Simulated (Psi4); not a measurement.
## CH$_{3}$BrOSn: single-point calculation

The run: single-point calculation of CH$_{3}$BrOSn. Method and program: B3LYP/def2-TZVPP, RKS, core potentials def2 (Psi4 1.11).

The geometry comes from this level: PBE0-D4/def2-TZVP.

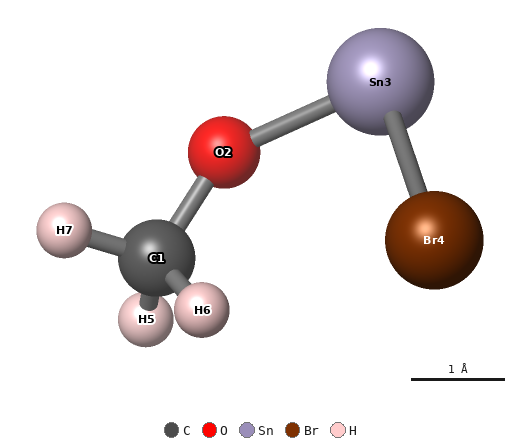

The input geometry (ball-and-stick view, seen at a tilt; atoms are numbered from 1 in the order of the input). Sticks mark near contacts. Bond lengths as drawn: Br–Sn 2.55 Å, C–H 1.10 Å, C–O 1.40 Å and O–Sn 1.96 Å.

### Summary

| quantity | value |
| --- | --- |
| outcome | converged |
| total energy | −2903.827646 hartree |
| basis functions | 202 |
| HOMO | −7.52 eV |
| LUMO | −2.76 eV |
| dipole moment | 1.91 D |
| hardware | 1 thread of Intel Xeon @ 2.50GHz (Skylake/Cascade Lake), 64 GiB of memory available, shared host |
| wall time | 37 s |
| peak memory | 1.1 GiB |

### Input (job.inp)
```
memory 1600 MB

molecule system {
  0 1
  C     -0.541400     0.468000     0.538200
  O      0.641500     0.841900    -0.120200
  Sn     1.866400    -0.129300    -1.298500
  Br     0.693000    -2.388200    -1.337700
  H     -1.362800     1.114200     0.210700
  H     -0.819100    -0.573500     0.343600
  H     -0.416400     0.598700     1.618300
  symmetry c1
}

set {
  basis def2-TZVPP
  scf_type df
  damping_percentage 30
}

e_tot, wfn = energy("b3lyp", return_wfn=True)
```

Launched with:
```bash
psi4 job.inp job.out -n 1
```

### Log
```
Psi4 1.11 release

   => Loading Basis Set <=

    Name: DEF2-TZVPP
    Role: ORBITAL
    Keyword: BASIS

    !!!  WARNING: ECP capability is in beta. Please check occupations closely.  !!!

         ---------------------------------------------------------
                                   SCF
                              RKS Reference
                        1 Threads,   1525 MiB Core
         ---------------------------------------------------------

  ==> Geometry <==

    Molecular point group: c1
    Full point group: C1

    Geometry (in Angstrom), charge = 0, multiplicity = 1:

       Center              X                  Y                   Z               Mass
    ------------   -----------------  -----------------  -----------------  -----------------
         C           -1.757996267256     1.267454186937     1.645656679612    12.000000000000
         O           -0.575096267256     1.641354186937     0.987256679612    15.994914619570
         SN           0.649803732744     0.670154186937    -0.191043320388   119.902201630000
         BR          -0.523596267256    -1.588745813063    -0.230243320388    78.918337600000
         H           -2.579396267256     1.913654186937     1.318156679612     1.007825032230
         H           -2.035696267256     0.225954186937     1.451056679612     1.007825032230
         H           -1.632996267256     1.398154186937     2.725756679612     1.007825032230

  Running in c1 symmetry.

  Rotational constants: A =      0.10217  B =      0.04763  C =      0.03268 [cm^-1]
  Rotational constants: A =   3063.08706  B =   1427.86371  C =    979.86599 [MHz]
  Nuclear repulsion =  362.344711770502272

  Charge       = 0
  Multiplicity = 1
  Electrons    = 74
  Nalpha       = 37
  Nbeta        = 37

  ==> Algorithm <==

  SCF Algorithm Type is DF.
  DIIS enabled.
  MOM disabled.
  Fractional occupation disabled.
  Guess Type is SAD.
  Energy threshold   = 1.00e-06
  Density threshold  = 1.00e-06
  Integral threshold = 1.00e-12

  ==> Primary Basis <==

  Basis Set: DEF2-TZVPP
    Blend: DEF2-TZVPP
    Number of shells: 72
    Number of basis functions: 202
    Number of Cartesian functions: 231
    Spherical Harmonics?: true
    Max angular momentum: 3

  Core potential: DEF2-TZVPP
    Number of shells: 4
    Number of ECP primitives: 18
    Number of ECP core electrons: 28
    Max angular momentum: 3

  ==> DFT Potential <==

   => LibXC <=

    Version 7.1.2

   => Composite Functional: B3LYP <=

    B3LYP Hyb-GGA Exchange-Correlation Functional

    Deriv               =              1
    GGA                 =           TRUE
    Meta                =          FALSE

    Exchange Hybrid     =           TRUE
    MP2 Hybrid          =          FALSE

   => Exchange Functionals <=

    0.0800   Slater exchange
    0.7200         Becke 88

   => Exact (HF) Exchange <=

    0.2000               HF

   => Correlation Functionals <=

    0.1900   Vosko, Wilk & Nusair (VWN5_RPA)
    0.8100   Lee, Yang & Parr

   => LibXC Density Thresholds  <==

    XC_HYB_GGA_XC_B3LYP:  1.00E-15

   => Molecular Quadrature <=

    Radial Scheme          =       TREUTLER
    Pruning Scheme         =           NONE
    Nuclear Scheme         =       TREUTLER

    Blocking Scheme        =         OCTREE
    BS radius alpha        =              1
    Pruning alpha          =              1
    Radial Points          =             75
    Spherical Points       =            302
    Total Points           =         151147
    Total Blocks           =           1205
    Max Points             =            256
    Max Functions          =            190
    Weights Tolerance      =       1.00E-15

   => Loading Basis Set <=

    Name: (DEF2-TZVPP AUX)
    Role: JKFIT
    Keyword: DF_BASIS_SCF

  ==> Integral Setup <==

  DFHelper Memory: AOs need 0.212 GiB; user supplied 0.482 GiB.
  SCF_SUBTYPE=INCORE selected. In-core MEM_DF algorithm will be used.
  Using in-core AOs.

  ==> MemDFJK: Density-Fitted J/K Matrices <==

    J tasked:                   Yes
    K tasked:                   Yes
    wK tasked:                   No
    Memory [MiB]:               493
    Algorithm:                 Core
    Schwarz Cutoff:           1E-12
    Mask sparsity (%):       5.4014
    Fitting Condition:        1E-10

   => Auxiliary Basis Set <=

  Basis Set: (DEF2-TZVPP AUX)
    Blend: DEF2-UNIVERSAL-JKFIT
    Number of shells: 174
    Number of basis functions: 690
    Number of Cartesian functions: 922
    Spherical Harmonics?: true
    Max angular momentum: 5

  Cached 100.0% of DFT collocation blocks in 0.636 [GiB].

  Minimum eigenvalue in the overlap matrix is 5.3569185902E-04.
  Reciprocal condition number of the overlap matrix is 7.1889732954E-05.
    Using symmetric orthogonalization.

  ==> Pre-Iterations <==

  SCF Guess: Superposition of Atomic Densities via on-the-fly atomic UHF (no occupation information).

 WARNING: Atomic UHF is not converging! Try casting from a smaller basis or call Rob at CCMST.
   -------------------------
    Irrep   Nso     Nmo
   -------------------------
     A        202     202
   -------------------------
    Total     202     202
   -------------------------

  ==> Iterations <==

                           Total Energy        Delta E     RMS |[F,P]|

   @DF-RKS iter SAD: -2900.82232874319016   -2.90082e+03   0.00000e+00
   @DF-RKS iter   1: -2903.07131062758390   -2.24898e+00   9.00732e-03 ADIIS/DIIS
   @DF-RKS iter   2: -2900.08630296688352    2.98501e+00   1.42462e-02 ADIIS/DIIS/DAMP=30%
   @DF-RKS iter   3: -2897.34915926569784    2.73714e+00   5.33909e-03 ADIIS/DIIS/DAMP=30%
   @DF-RKS iter   4: -2901.13785657383687   -3.78870e+00   1.49389e-03 ADIIS/DIIS/DAMP=30%
   @DF-RKS iter   5: -2903.41461478093379   -2.27676e+00   9.53722e-04 ADIIS/DIIS/DAMP=30%
   @DF-RKS iter   6: -2903.30176357073833    1.12851e-01   3.81107e-04 ADIIS/DIIS/DAMP=30%
   @DF-RKS iter   7: -2903.59488500854650   -2.93121e-01   1.76938e-04 ADIIS/DIIS/DAMP=30%
   @DF-RKS iter   8: -2903.71336498224991   -1.18480e-01   8.86259e-05 DIIS/DAMP=30%
   @DF-RKS iter   9: -2903.77619181440741   -6.28268e-02   4.75917e-05 DIIS/DAMP=30%
   @DF-RKS iter  10: -2903.80053777681269   -2.43460e-02   2.91409e-05 DIIS/DAMP=30%
   @DF-RKS iter  11: -2903.81638700548001   -1.58492e-02   2.14190e-05 DIIS/DAMP=30%
   @DF-RKS iter  12: -2903.81754971836699   -1.16271e-03   1.22257e-05 DIIS/DAMP=30%
   @DF-RKS iter  13: -2903.82657272357255   -9.02301e-03   8.81133e-06 DIIS/DAMP=30%
   @DF-RKS iter  14: -2903.82477660267296    1.79612e-03   3.05241e-06 DIIS/DAMP=30%
   @DF-RKS iter  15: -2903.82852364595874   -3.74704e-03   2.08088e-06 DIIS/DAMP=30%
   @DF-RKS iter  16: -2903.82791278125615    6.10865e-04   7.32737e-07 DIIS/DAMP=30%
   @DF-RKS iter  17: -2903.82789032916526    2.24521e-05   4.74944e-07 DIIS/DAMP=30%
   @DF-RKS iter  18: -2903.82782949696139    6.08322e-05   2.54416e-07 DIIS/DAMP=30%
   @DF-RKS iter  19: -2903.82773419063915    9.53063e-05   2.34023e-07 DIIS/DAMP=30%
   @DF-RKS iter  20: -2903.82776542045212   -3.12298e-05   1.15664e-07 DIIS/DAMP=30%
   @DF-RKS iter  21: -2903.82767475975834    9.06607e-05   5.82079e-08 DIIS/DAMP=30%
   @DF-RKS iter  22: -2903.82765674745542    1.80123e-05   3.61902e-08 DIIS/DAMP=30%
   @DF-RKS iter  23: -2903.82765362950931    3.11795e-06   2.20072e-08 DIIS/DAMP=30%
   @DF-RKS iter  24: -2903.82764960700388    4.02251e-06   1.04099e-08 DIIS/DAMP=30%
   @DF-RKS iter  25: -2903.82764805451416    1.55249e-06   5.89024e-09 DIIS/DAMP=30%
   @DF-RKS iter  26: -2903.82764638843582    1.66608e-06   2.04339e-09 DIIS/DAMP=30%
   @DF-RKS iter  27: -2903.82764583379048    5.54645e-07   1.04452e-09 DIIS/DAMP=30%
  Energy and wave function converged.

  ==> Post-Iterations <==

   Electrons on quadrature grid:
      Ntotal   =   73.9999848766 ; deviation = -1.512e-05

    Orbital Energies [Eh]
    ---------------------

    Doubly Occupied:

       1A   -482.832992     2A    -62.481348     3A    -56.295951
       4A    -56.294898     5A    -56.294467     6A    -19.125437
       7A    -10.210702     8A     -8.672134     9A     -6.497003
      10A     -6.493602    11A     -6.492248    12A     -5.123211
      13A     -3.467659    14A     -3.462939    15A     -3.458326
      16A     -2.612465    17A     -2.611754    18A     -2.610641
      19A     -2.607835    20A     -2.607815    21A     -1.062154
      22A     -1.048821    23A     -1.047650    24A     -1.043785
      25A     -1.039755    26A     -0.975352    27A     -0.747946
      28A     -0.670203    29A     -0.503911    30A     -0.444213
      31A     -0.441070    32A     -0.400936    33A     -0.302213
      34A     -0.296133    35A     -0.293305    36A     -0.284547
      37A     -0.276264

    Virtual:

      38A     -0.101602    39A     -0.032297    40A     -0.012906
      41A      0.059792    42A      0.091587    43A      0.093140
      44A      0.098835    45A      0.121951    46A      0.124093
      47A      0.142494    48A      0.152439    49A      0.170749
      50A      0.184647    51A      0.185806    52A      0.217018
      53A      0.226598    54A      0.252252    55A      0.263354
      56A      0.291195    57A      0.307225    58A      0.327622
      59A      0.338107    60A      0.344185    61A      0.365141
      62A      0.395420    63A      0.414522    64A      0.423140
      65A      0.443815    66A      0.458153    67A      0.485786
      68A      0.502934    69A      0.526870    70A      0.595378
      71A      0.634009    72A      0.653977    73A      0.676134
      74A      0.680097    75A      0.701099    76A      0.713514
      77A      0.722782    78A      0.785790    79A      0.818060
      80A      0.823334    81A      0.841931    82A      0.852767
      83A      0.878694    84A      0.911386    85A      0.936445
      86A      0.947787    87A      0.987408    88A      1.018004
      89A      1.045231    90A      1.055141    91A      1.085958
      92A      1.096525    93A      1.108503    94A      1.121834
      95A      1.135159    96A      1.188329    97A      1.233968
      98A      1.291082    99A      1.308205   100A      1.349509
     101A      1.368184   102A      1.391003   103A      1.393925
     104A      1.413313   105A      1.422104   106A      1.448913
     107A      1.486590   108A      1.519350   109A      1.540609
     110A      1.546456   111A      1.549906   112A      1.598968
     113A      1.618787   114A      1.641852   115A      1.664357
     116A      1.681150   117A      1.692228   118A      1.731971
     119A      1.766482   120A      1.783534   121A      1.921481
     122A      2.031680   123A      2.059023   124A      2.142534
     125A      2.165214   126A      2.264077   127A      2.269855
     128A      2.313251   129A      2.320818   130A      2.355240
     131A      2.378131   132A      2.436496   133A      2.493359
     134A      2.493835   135A      2.573665   136A      2.636328
     137A      2.723358   138A      2.762174   139A      2.797759
     140A      2.846065   141A      2.878928   142A      2.903319
     143A      2.926875   144A      2.981147   145A      3.086153
     146A      3.118753   147A      3.179678   148A      3.310734
     149A      3.323158   150A      3.414735   151A      3.417535
     152A      3.435624   153A      3.589318   154A      3.606590
     155A      3.639983   156A      3.745612   157A      3.780392
     158A      3.790542   159A      3.986984   160A      3.994699
     161A      4.014247   162A      4.031378   163A      4.053949
     164A      4.094120   165A      4.118467   166A      4.133641
     167A      4.175822   168A      4.240730   169A      4.262694
     170A      4.462834   171A      4.485209   172A      4.553630
     173A      4.781084   174A      4.909431   175A      4.945232
     176A      4.950268   177A      4.971904   178A      5.091964
     179A      5.260363   180A      5.265610   181A      5.285079
     182A      5.304379   183A      5.469051   184A      5.484502
     185A      5.631779   186A      5.645781   187A      5.920275
     188A      6.027291   189A      6.107615   190A      6.458296
     191A      6.573584   192A      6.867175   193A      6.976825
     194A      7.090100   195A      7.474268   196A     23.483154
     197A     36.169543   198A     36.713935   199A     36.807040
     200A     36.983981   201A     43.739048   202A    112.804268

    Final Occupation by Irrep:
              A
    DOCC [    37 ]
    NA   [    37 ]
    NB   [    37 ]

  @DF-RKS Final Energy: -2903.82764583379048

   => Energetics <=

    Nuclear Repulsion Energy =            362.3447117705022720
    One-Electron Energy =               -4839.3805179171013151
    Two-Electron Energy =                1673.6583311213112211
    DFT Exchange-Correlation Energy =    -100.4501708085019089
    Empirical Dispersion Energy =           0.0000000000000000
    VV10 Nonlocal Energy =                  0.0000000000000000
    Total Energy =                      -2903.8276458337900294

Computation Completed

Properties will be evaluated at   0.000000,   0.000000,   0.000000 [a0]

Properties computed using the SCF density matrix

 Multipole Moments:

 ------------------------------------------------------------------------------------
     Multipole            Electronic (a.u.)      Nuclear  (a.u.)        Total (a.u.)
 ------------------------------------------------------------------------------------

 L = 1.  Multiply by 2.5417464519 to convert [e a0] to [Debye]
 Dipole X            :         48.4996572          -48.0501111            0.4495461
 Dipole Y            :         31.9461229          -31.3494040            0.5967189
 Dipole Z            :        -20.8803396           20.7973701           -0.0829695
 Magnitude           :                                                    0.7516974

 ------------------------------------------------------------------------------------

	total time  =         35 seconds =       0.58 minutes

    Psi4 run time: 0:00:35.07
```

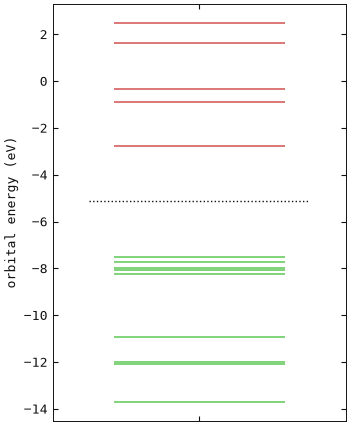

Orbital energies near the frontier; the dotted line parts filled from empty levels, and levels within 0.02 eV of each other stand side by side. Highest filled −7.52 eV, lowest empty −2.76 eV, 4.76 eV apart.
